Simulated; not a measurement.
**Cs on Nb(110): change of the work function**

How does Cs on the hollow site change the work function of Nb(110) as the layer fills?

Main program and level: unnamed code; plane-wave DFT, PBE, built-in PAW.

### 1. The starting structure

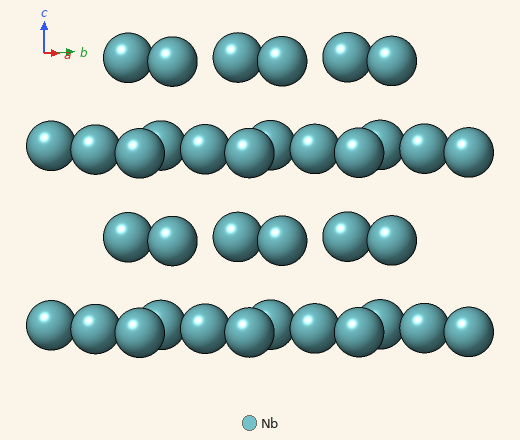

Start, viewed from the side, with the c axis up; niobium teal. 2×3×1 cells are drawn. Some periodic images of atoms are drawn too.

The cell holds 4 atoms: 4 Nb. Cell: a = 2.858 Å, b = 2.858 Å, c = 25.000 Å, α = 90.0°, β = 90.0°, γ = 70.5°. Vacuum lies along c.

### 2. The clean slab

The bare slab comes first, as the zero from which every change is counted. The two lowest layers are held at bulk places and the upper ones relax. The dipole correction removes the false field that a one-sided slab makes across the periodic vacuum, so each face gets a flat vacuum level of its own.

input.yaml

```yaml
crystal:
  lattice:
    - [2.3334523779, -1.65, 0.0]
    - [2.3334523779, 1.65, 0.0]
    - [0.0, 0.0, 25.0003571337]
  atoms:
    - { symbol: Nb, position: [0.0, 0.0, 0.3599948573] }
    - { symbol: Nb, position: [0.5, 0.5, 0.4533316191] }
    - { symbol: Nb, position: [0.0, 0.0, 0.5466683809] }
    - { symbol: Nb, position: [0.5, 0.5, 0.6400051427] }
kpoints:
  mp_grid: { grid: [12, 12, 1] }
hamiltonian:
  xc: pbe
scf:
  occupations: { method: fermi_dirac, width: 0.1 }
  convergence: { dr2_threshold: 1.0e-08 }
efield:
  axis: 3
  dipole_correction: true
  ramp_position: 0.97
  ramp_width: 0.06
relax:
  f_tol: 0.02
  max_steps: 60
  constraints: [{ sites: [0, 1] }]
output:
  write_potential: true
  write_density: true
  volumetric_format: npy
```

Started as:

```sh
$ dft run input.yaml --threads 4 --pin off --max-ram 16384MiB --backend cpu --events-out ev --progress --plain --runs-dir out
```

Numbers of over 12 decimals in the logs are rounded to 6 here.

Output:

```text
Engine: dft, aarch64-unknown-linux-gnu
Pseudopotentials: kind: paw
Pseudopotential: Nb, paw, valence charge 13, recommended cutoff 420 eV (normal), Nb.paw
Functional definition: PBE
  parameter kappa = 0.804
  parameter beta = 0.066725
  exchange = pbe_x(kappa = kappa, mu = beta*pi^2/3)
  correlation = pbe_c(beta = beta)
Crystal: 4 atoms, lattice volume = 192.513 Å³
Basis set: ecut = 420 eV, 3769 PW (Γ), exchange–correlation on 40×40×360 points (8 copies of the dense FFT grid, shifted against one another)
Bands: 32, of which v1, the nominal top of the filled ones, is band 26 counted from 1 (25 counted from 0)
Symmetry: 4 space group operations
k-points: 43 of 144
Non-local potential: Nb, projectors of the file, l = 0: 3, l = 1: 2, l = 2: 2, l = 3: 1
PAW form: soft (Blöchl's): semilocal exchange-correlation on the pseudo side does not see the compensation charge
PAW one-centre angular grid: Nb, 590 points (default); XC on 64 Gauss nodes
Initial density: superposition of atomic densities (neutral atoms: chi_scale 0, normalization atom), corrected by the library's trained network
Initial wavefunctions: pseudopotential atomic-orbital guess
Functional: x = pbe(κ = 0.804, μ = 0.219515), c = pbe(β = 0.066725)
SCF iter   1: F=—  HF=-18207.315250 eV  |F-HF|=—  |Δ(HF+E_count)|=         —  Δρ=9.75e-3  dr2=3.31e0  ethr=1.77e-3  p=0.000 e·Å  D=2.85e-14 V/Å  ΔV_dip=-0.00 eV  dr2_dipole=3.46e-7  V_vac-E_F(+/−)=4.87/4.87 eV  ⟨swp⟩=7.8  Hψ=6620  notcnv=0
efield: sawtooth ramp at fractional position 0.9700 (set: `efield.ramp_position`, or a place that a band, a saddle search or an elastic batch's reference lends), width 0.0600; the density the first Hamiltonian is built on has a dipole p = 0.000 e·Å; the dipole correction subtracts the counter field D = 2.85e-14 V/Å, which shifts the + side's vacuum level by -0.00 eV against the − side's; the planar-averaged density in the ramp window peaks in size at 3.8e-6 e/Å³
preconditioner: auto → LDOS  [metal: Δε(μ)=0.022 eV  Ē_g=3.353 eV  σ=0.100 eV  W_gap=0.06  n_scr=16 (ndim 8)  ℏωp=12.0 eV  f_vac=0.550  D(μ)=4.82/eV (n_scr^D=16)  β→1.0]
SCF iter   2: F=—  HF=-18207.212039 eV  |F-HF|=—  |Δ(HF+E_count)|=   1.03e-1  Δρ=3.07e-3  dr2=1.93e-1  ethr=1.77e-3  p=-0.000 e·Å  D=-8.90e-6 V/Å  ΔV_dip=0.00 eV  dr2_dipole=7.29e-7  V_vac-E_F(+/−)=4.49/4.49 eV  ⟨swp⟩=2.1  Hψ=1844  notcnv=0
SCF iter   3: F=—  HF=-18207.208754 eV  |F-HF|=—  |Δ(HF+E_count)|=   3.28e-3  Δρ=5.93e-4  dr2=5.77e-3  ethr=3.70e-4  p=-0.000 e·Å  D=-3.40e-6 V/Å  ΔV_dip=0.00 eV  dr2_dipole=4.10e-8  V_vac-E_F(+/−)=4.55/4.55 eV  ⟨swp⟩=1.2  Hψ=1387  notcnv=0
SCF iter   4: F=—  HF=-18207.208629 eV  |F-HF|=—  |Δ(HF+E_count)|=   1.26e-4  Δρ=1.54e-4  dr2=7.62e-5  ethr=1.11e-5  p=0.000 e·Å  D=1.34e-7 V/Å  ΔV_dip=-0.00 eV  dr2_dipole=3.51e-10  V_vac-E_F(+/−)=4.53/4.53 eV  ⟨swp⟩=2.0  Hψ=1725  notcnv=0
SCF iter   5: F=—  HF=-18207.208643 eV  |F-HF|=—  |Δ(HF+E_count)|=   1.47e-5  Δρ=3.90e-5  dr2=6.01e-6  ethr=1.46e-7  p=0.000 e·Å  D=1.81e-7 V/Å  ΔV_dip=-0.00 eV  dr2_dipole=6.51e-11  V_vac-E_F(+/−)=4.53/4.53 eV  ⟨swp⟩=2.6  Hψ=2386  notcnv=0
SCF iter   6: F=—  HF=-18207.208496 eV  |F-HF|=—  |Δ(HF+E_count)|=   1.47e-4  Δρ=1.47e-5  dr2=2.08e-6  ethr=1.16e-8  p=-0.000 e·Å  D=-1.62e-7 V/Å  ΔV_dip=0.00 eV  dr2_dipole=6.95e-12  V_vac-E_F(+/−)=4.53/4.53 eV  ⟨swp⟩=3.0  Hψ=2770  notcnv=0
SCF iter   7: F=—  HF=-18207.208496 eV  |F-HF|=—  |Δ(HF+E_count)|=   1.30e-7  Δρ=4.32e-6  dr2=5.36e-8  ethr=4.00e-9  p=-0.000 e·Å  D=-7.89e-8 V/Å  ΔV_dip=0.00 eV  dr2_dipole=7.06e-14  V_vac-E_F(+/−)=4.53/4.53 eV  ⟨swp⟩=2.1  Hψ=1842  notcnv=0
SCF iter   8: F=-18207.208496 eV  HF=-18207.208496 eV  |F-HF|=1.09e-8  |Δ(HF+E_count)|=   6.18e-8  Δρ=1.14e-6  dr2=3.94e-9  ethr=1.92e-11  p=-0.000 e·Å  D=-4.82e-8 V/Å  ΔV_dip=0.00 eV  dr2_dipole=6.75e-14  V_vac-E_F(+/−)=4.53/4.53 eV  ⟨swp⟩=10.7  Hψ=10041  notcnv=0
SCF 1 converged in 8 iterations: F = -18207.208496 eV  dr2 = 3.94e-9
  greatest PAW one-centre occupation: 0.998 electrons in one spin orbital (limit 2), on the Nb atom at site 1 (counted from 0), in its partial waves of l = 0
relax step   1: F+E_penalty+E_count = -18207.20849629 eV  Δ(F+E_penalty+E_count) = +0.000e0 eV  max|allowed force component| = 3.894e-1 eV/Å  Δτ_max = 0.0000 Å  (8 SCF iters, accepted)
Initial density: handed on by an earlier stage of this run
Initial wavefunctions: those handed on with the density
iter 1 solved again at ethr=8.91e-4 eV; its pass at ethr=3.10e-3 eV (dr2=4.63e-1 eV) is discarded
SCF iter   1: F=—  HF=-18207.238086 eV  |F-HF|=—  |Δ(HF+E_count)|=         —  Δρ=7.19e-3  dr2=5.38e-1  ethr=8.91e-4  p=0.000 e·Å  D=2.41e-7 V/Å  ΔV_dip=-0.00 eV  dr2_dipole=3.75e-2  V_vac-E_F(+/−)=4.55/4.55 eV  ⟨swp⟩=1.5  Hψ=5041  notcnv=0
efield: sawtooth ramp at fractional position 0.9700 (set: `efield.ramp_position`, or a place that a band, a saddle search or an elastic batch's reference lends), width 0.0600; the density the first Hamiltonian is built on has a dipole p = 0.000 e·Å; the dipole correction subtracts the counter field D = 2.41e-7 V/Å, which shifts the + side's vacuum level by -0.00 eV against the − side's; the planar-averaged density in the ramp window peaks in size at 1.7e-6 e/Å³
eigensolver tolerance schedule calibrated: the retry pair's looser diagonalisation under-reported the residual by θ = 0.14 (0.26/decade); ethr = c·dr2/N_el runs at the constant in force after the calibration composes with the one it found (an armed cap, an earlier calibration), c = 1.5e-2
preconditioner: auto → LDOS  [metal: Δε(μ)=0.018 eV  Ē_g=3.370 eV  σ=0.100 eV  W_gap=0.04  n_scr=16 (ndim 8)  ℏωp=12.0 eV  f_vac=0.554  D(μ)=5.21/eV (n_scr^D=16)  β→1.0]
SCF iter   2: F=—  HF=-18207.209043 eV  |F-HF|=—  |Δ(HF+E_count)|=   2.90e-2  Δρ=3.22e-3  dr2=5.71e-2  ethr=1.58e-4  p=0.007 e·Å  D=6.44e-3 V/Å  ΔV_dip=-0.16 eV  dr2_dipole=5.95e-4  V_vac-E_F(+/−)=4.37/4.53 eV  ⟨swp⟩=3.3  Hψ=2989  notcnv=0
SCF iter   3: F=—  HF=-18207.204924 eV  |F-HF|=—  |Δ(HF+E_count)|=   4.12e-3  Δρ=1.43e-3  dr2=1.52e-2  ethr=1.68e-5  p=0.003 e·Å  D=2.81e-3 V/Å  ΔV_dip=-0.07 eV  dr2_dipole=7.68e-6  V_vac-E_F(+/−)=4.46/4.54 eV  ⟨swp⟩=3.1  Hψ=2994  notcnv=0
SCF iter   4: F=—  HF=-18207.202553 eV  |F-HF|=—  |Δ(HF+E_count)|=   2.37e-3  Δρ=3.42e-4  dr2=7.98e-4  ethr=4.45e-6  p=0.004 e·Å  D=3.39e-3 V/Å  ΔV_dip=-0.08 eV  dr2_dipole=2.67e-7  V_vac-E_F(+/−)=4.44/4.53 eV  ⟨swp⟩=2.6  Hψ=2412  notcnv=0
SCF iter   5: F=—  HF=-18207.202529 eV  |F-HF|=—  |Δ(HF+E_count)|=   2.35e-5  Δρ=9.09e-5  dr2=2.93e-5  ethr=2.34e-7  p=0.004 e·Å  D=3.58e-3 V/Å  ΔV_dip=-0.09 eV  dr2_dipole=4.90e-7  V_vac-E_F(+/−)=4.44/4.53 eV  ⟨swp⟩=3.2  Hψ=2733  notcnv=0
SCF iter   6: F=—  HF=-18207.202389 eV  |F-HF|=—  |Δ(HF+E_count)|=   1.40e-4  Δρ=2.49e-5  dr2=4.44e-6  ethr=8.60e-9  p=0.004 e·Å  D=3.50e-3 V/Å  ΔV_dip=-0.09 eV  dr2_dipole=1.74e-6  V_vac-E_F(+/−)=4.44/4.53 eV  ⟨swp⟩=3.0  Hψ=2702  notcnv=0
SCF iter   7: F=—  HF=-18207.202390 eV  |F-HF|=—  |Δ(HF+E_count)|=   4.75e-7  Δρ=7.49e-6  dr2=1.67e-7  ethr=1.30e-9  p=0.004 e·Å  D=3.50e-3 V/Å  ΔV_dip=-0.09 eV  dr2_dipole=3.59e-9  V_vac-E_F(+/−)=4.44/4.53 eV  ⟨swp⟩=2.7  Hψ=2651  notcnv=0
SCF iter   8: F=-18207.202390 eV  HF=-18207.202390 eV  |F-HF|=1.21e-8  |Δ(HF+E_count)|=   1.49e-7  Δρ=1.97e-6  dr2=9.33e-9  ethr=2.94e-12  p=0.004 e·Å  D=3.48e-3 V/Å  ΔV_dip=-0.09 eV  dr2_dipole=2.89e-9  V_vac-E_F(+/−)=4.44/4.53 eV  ⟨swp⟩=8.0  Hψ=10634  notcnv=0
SCF 2 converged in 8 iterations: F = -18207.202390 eV  dr2 = 9.33e-9
  greatest PAW one-centre occupation: 0.998 electrons in one spin orbital (limit 2), on the Nb atom at site 2 (counted from 0), in its partial waves of l = 0
relax step   2: F+E_penalty+E_count = -18207.20238996 eV  Δ(F+E_penalty+E_count) = +6.106e-3 eV  max|allowed force component| = 5.460e-1 eV/Å  Δτ_max = 0.1121 Å  (8 SCF iters, rejected (line search))
SCF iter   1: F=—  HF=-18207.232312 eV  |F-HF|=—  |Δ(HF+E_count)|=         —  Δρ=3.81e-3  dr2=1.71e-1  ethr=2.81e-3  p=0.004 e·Å  D=3.48e-3 V/Å  ΔV_dip=-0.09 eV  dr2_dipole=1.74e-2  V_vac-E_F(+/−)=4.43/4.51 eV  ⟨swp⟩=3.3  Hψ=2664  notcnv=0
efield: sawtooth ramp at fractional position 0.9700 (set: `efield.ramp_position`, or a place that a band, a saddle search or an elastic batch's reference lends), width 0.0600; the density the first Hamiltonian is built on has a dipole p = 0.004 e·Å; the dipole correction subtracts the counter field D = 3.48e-3 V/Å, which shifts the + side's vacuum level by -0.09 eV against the − side's; the planar-averaged density in the ramp window peaks in size at 6.3e-7 e/Å³
preconditioner: auto → LDOS  [metal: Δε(μ)=0.008 eV  Ē_g=3.319 eV  σ=0.100 eV  W_gap=0.02  n_scr=16 (ndim 8)  ℏωp=12.0 eV  f_vac=0.550  D(μ)=5.23/eV (n_scr^D=16)  β→1.0]
SCF iter   2: F=—  HF=-18207.224856 eV  |F-HF|=—  |Δ(HF+E_count)|=   7.46e-3  Δρ=1.60e-3  dr2=1.23e-2  ethr=3.28e-4  p=0.001 e·Å  D=6.92e-4 V/Å  ΔV_dip=-0.02 eV  dr2_dipole=1.65e-4  V_vac-E_F(+/−)=4.51/4.53 eV  ⟨swp⟩=2.0  Hψ=2164  notcnv=0
SCF iter   3: F=—  HF=-18207.224244 eV  |F-HF|=—  |Δ(HF+E_count)|=   6.13e-4  Δρ=7.77e-4  dr2=4.90e-3  ethr=2.36e-5  p=0.002 e·Å  D=2.17e-3 V/Å  ΔV_dip=-0.05 eV  dr2_dipole=2.59e-4  V_vac-E_F(+/−)=4.47/4.53 eV  ⟨swp⟩=3.0  Hψ=2617  notcnv=0
SCF iter   4: F=—  HF=-18207.223479 eV  |F-HF|=—  |Δ(HF+E_count)|=   7.65e-4  Δρ=1.96e-4  dr2=2.48e-4  ethr=9.42e-6  p=0.002 e·Å  D=1.60e-3 V/Å  ΔV_dip=-0.04 eV  dr2_dipole=3.10e-5  V_vac-E_F(+/−)=4.49/4.53 eV  ⟨swp⟩=2.2  Hψ=1964  notcnv=0
SCF iter   5: F=—  HF=-18207.223472 eV  |F-HF|=—  |Δ(HF+E_count)|=   6.98e-6  Δρ=5.31e-5  dr2=1.59e-5  ethr=4.77e-7  p=0.001 e·Å  D=1.41e-3 V/Å  ΔV_dip=-0.04 eV  dr2_dipole=1.61e-7  V_vac-E_F(+/−)=4.49/4.53 eV  ⟨swp⟩=2.1  Hψ=1981  notcnv=0
SCF iter   6: F=—  HF=-18207.223476 eV  |F-HF|=—  |Δ(HF+E_count)|=   4.05e-6  Δρ=1.30e-5  dr2=6.58e-7  ethr=3.06e-8  p=0.002 e·Å  D=1.41e-3 V/Å  ΔV_dip=-0.04 eV  dr2_dipole=8.08e-8  V_vac-E_F(+/−)=4.49/4.53 eV  ⟨swp⟩=2.4  Hψ=2238  notcnv=0
SCF iter   7: F=—  HF=-18207.223328 eV  |F-HF|=—  |Δ(HF+E_count)|=   1.48e-4  Δρ=4.71e-6  dr2=9.91e-8  ethr=1.27e-9  p=0.001 e·Å  D=1.40e-3 V/Å  ΔV_dip=-0.04 eV  dr2_dipole=1.72e-8  V_vac-E_F(+/−)=4.49/4.53 eV  ⟨swp⟩=3.0  Hψ=2706  notcnv=0
SCF iter   8: F=-18207.223328 eV  HF=-18207.223328 eV  |F-HF|=7.40e-9  |Δ(HF+E_count)|=   5.84e-8  Δρ=1.53e-6  dr2=8.89e-9  ethr=1.92e-11  p=0.001 e·Å  D=1.41e-3 V/Å  ΔV_dip=-0.04 eV  dr2_dipole=7.79e-10  V_vac-E_F(+/−)=4.49/4.53 eV  ⟨swp⟩=8.6  Hψ=10247  notcnv=0
SCF 3 converged in 8 iterations: F = -18207.223328 eV  dr2 = 8.89e-9
relax step   3: F+E_penalty+E_count = -18207.22332794 eV  Δ(F+E_penalty+E_count) = -1.483e-2 eV  max|allowed force component| = 4.453e-3 eV/Å  Δτ_max = 0.0537 Å  (8 SCF iters, accepted)
NSCF: frozen V_eff on 43 k-points
the search or the solves at the SCF's close seem to have found levels that the self-consistency loop had missed (the run counts 1). By its estimate they hold under 1e-12 electrons; where the run keeps them, the occupations were computed again with them
WARN: The output density's exchange-correlation potential varies sharply where the density is thin. Do not read a vacuum level from v_tot or v_xc, or from such a field of the output density. On a cell that repeats whose density bears no net charge and no dipole along the vacuum's axis use v_es (v_loc + v_h of the components); under efield.dipole_correction with no amplitude use v_es + v_field, which holds any externa [...]
SCF converged after 8 iterations
Free energy (F): -18207.223328 eV
Harris-Foulkes:  -18207.223328 eV  (|F-HF|=7.40e-9)
Internal energy: -18207.049194 eV  (E = F + TS)
E sigma→0 (E₀):  -18207.136261 eV
Entropy (-TS):   -0.174134 eV (-43.533 meV/atom)
Fermi energy:    4.006922 eV
Dipole field:    D = 0.001448 V/Å  (p = 0.001540 e·Å, saw-weighted, corrected)
Work function:   Φ+ = 4.4924 eV   Φ− = 4.5286 eV
Levels:          The Fermi level and band energies are counted from a zero that moves with the ramp; work functions are not
--- Per-component energies (eV) ---
  E_band       = -991.310328
  E_kinetic    = 1574.965990
  E_local      = -56308.310229  (includes V_loc(G=0)·N_el)
  E_nonlocal   = 481.684187
  E_hartree    = 27269.689687
  E_xc         = -699.311284
  E_vxc        = -847.940007  (∫ρ·V_xc dr)
  E_paw        = -12294.007992  (= ΣΔE_a)
  E_vpaw       = -431.089472  (= ΣTr[D̂ρ^β])
  E_aug_tail   = 0.000027  (compensation charges beyond the density's cutoff)
  E_efield     = 0.000001  (sawtooth field / dipole correction)
  E_vefield    = 0.000464  (∫n·V_field dr)
  E_ewald      = 21768.240419
  E_smearing   = -0.174134  (= −TS)
  E_closure    = -0.000000  (closes the sum)
  Σ components = -18207.223328   (vs F -18207.223328, Δ=0.00e0)
--- Forces (eV/Å), atoms counted from 1 ---
  atom   1  Nb     0.00000000     0.00000000     0.34062080
  atom   2  Nb     0.00000000     0.00000000    -0.33312820
  atom   3  Nb     0.00000000     0.00000000    -0.00306116
  atom   4  Nb     0.00000000     0.00000000    -0.00445260
  max |Σ_I F_I| component: 2.12e-5 eV/Å
--- Band table (eV; the first three rows and the last of 43) ---
  k-point 0: bands = [... 22 lower, 3.4466, 3.5123, 3.6764, 4.0611, 4.1727, 4.6389, 4.6520, 5.6784, ... 2 higher]
  k-point 1: bands = [... 22 lower, 3.4048, 3.4548, 3.6401, 4.0028, 4.2565, 4.3791, 4.7400, 5.2644, ... 2 higher]
  k-point 2: bands = [... 22 lower, 3.1785, 3.3530, 3.5747, 3.7357, 3.8698, 4.4583, 4.7888, 5.0334, ... 2 higher]
  k-point 42: bands = [... 22 lower, 2.6735, 3.3174, 3.8761, 5.5518, 5.7661, 6.0386, 6.2753, 6.6835, ... 2 higher]
--- Relaxed structure (3 steps of the walk, 2 accepted, 0 SCFs on fresh bases) ---
  F+E_penalty+E_count = -18207.22332794 eV   max|allowed force component| = 4.453e-3 eV/Å
  atoms:
    - { symbol: Nb, position: [0.0, 0.0, 0.359995] }
    - { symbol: Nb, position: [0.5, 0.5, 0.4533316191] }
    - { symbol: Nb, position: [0.0, 0.0, 0.547835] }
    - { symbol: Nb, position: [0.5, 0.5, 0.637856] }
```

It took 17 s on 4 threads of Arm Neoverse V1, shared host; peak memory 0.56 GiB; 67 s of CPU time.

Relaxation path:

```
step  energy less that of the first step (eV)  largest force component (eV/Å)
   1                                   0.0000                          0.3894
   2                                   0.0061                          0.5460
   3                                  -0.0148                          0.0045
```

Relaxation step 2 was tried and not accepted.

Forces are held to the 4 operations that the run works with; a distortion that breaks them can't arise in this run.

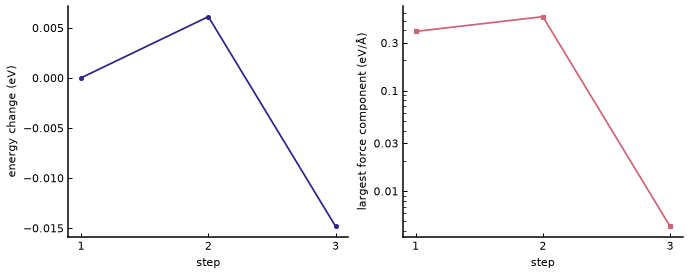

Energy and largest force along the relaxation.

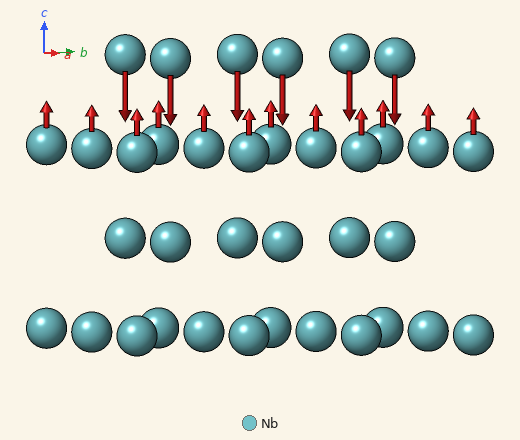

Displacements in the relaxation, exaggerated; the longest in the cell stands for 0.05 Å. 2×3×1 cells are drawn. Some periodic images of atoms are drawn too.

The atoms that moved most (Å):

```
atom     dx     dy      dz  length
 Nb4  0.000  0.000  -0.054   0.054
 Nb3  0.000  0.000   0.029   0.029
```

This step gave:

* energy at zero smearing: -18207.1363 eV
* work function, upper face: 4.492 eV
* work function, lower face: 4.529 eV
* dipole along the normal: 0.001540 e·Å
* step between the vacuum levels: -0.03620 eV

Running mean over 2.333 Å of the planar mean; the ramp of the sawtooth is left out. Electron's electrostatic potential energy less the Fermi level against z:

```
z (Å)  electron's electrostatic potential energy less the Fermi level (eV)
    4                                                                 4.53
    5                                                                 4.51
    6                                                                 4.34
    7                                                                 2.78
    8                                                                -5.88
    9                                                                -11.0
   10                                                                -11.0
   11                                                                -10.9
   12                                                                -10.8
   13                                                                -10.7
   14                                                                -11.2
   15                                                                -11.8
   16                                                                -11.1
   17                                                                -5.33
   18                                                                 2.95
   19                                                                 4.33
   20                                                                 4.48
   21                                                                 4.49
```

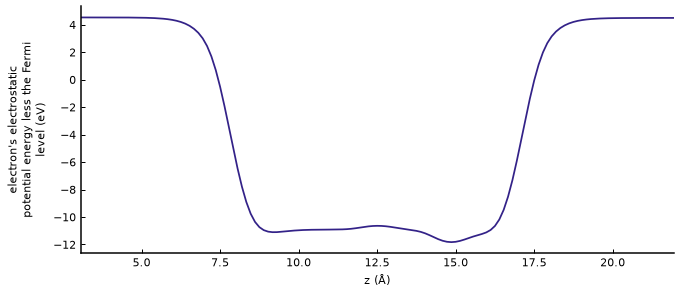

Electron's electrostatic potential energy less the Fermi level against z.

The relaxation took 3 steps and lowered the energy by 0.015 eV; the largest force on the free atoms ends at 0.0045 eV/Å.

The work function of the upper face is 4.49 eV.

[end of part 1 of 4]

[Logs are printed without paths, hosts, clocks, repeated set-up lines and the standing remarks that a program may print on its own settings, such as how far it seeks lower states.]

[Hosts, paths, dates, database ids (printed as entryN), source tags and the programs' standing remarks are cut or masked in the printed files.]

[Maps of the electrostatic potential energy from the program leave out the sawtooth potential of an applied field or a dipole correction, so their vacuum need not be flat; planar profiles and work functions include it.]
